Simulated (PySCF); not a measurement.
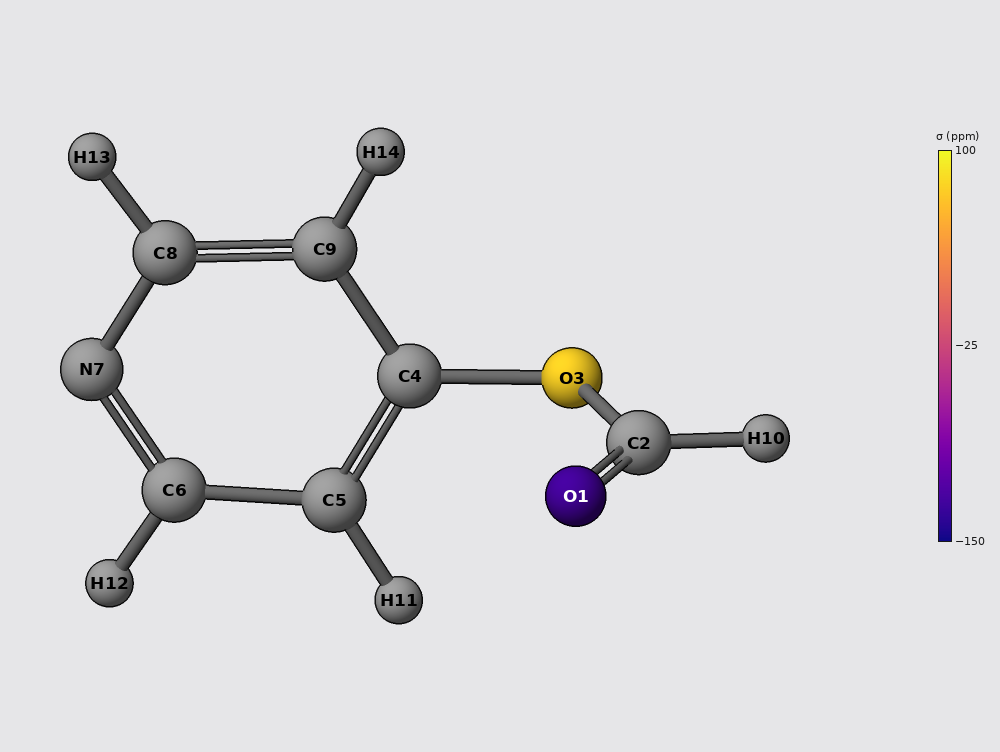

Atoms are coloured by their isotropic NMR shieldings (O only, the others grey). Geometry: an image of a reaction path computed with GFN2-xTB, not a minimum. Level of theory: GIAO PBE0/pcSseg-1 NMR shielding, non-relativistic, gas phase (PySCF 2.14.0).

Give the isotropic NMR shieldings of the O atoms atom by atom.

| atom | σ (ppm) |
| --- | --- |
| O1 | −122.2 |
| O3 | 76.9 |

Cost: the PBE0/pcSseg-1 NMR shielding run behind this (14 atoms in its input) needed 20 s of wall time on one thread (processor not recorded).
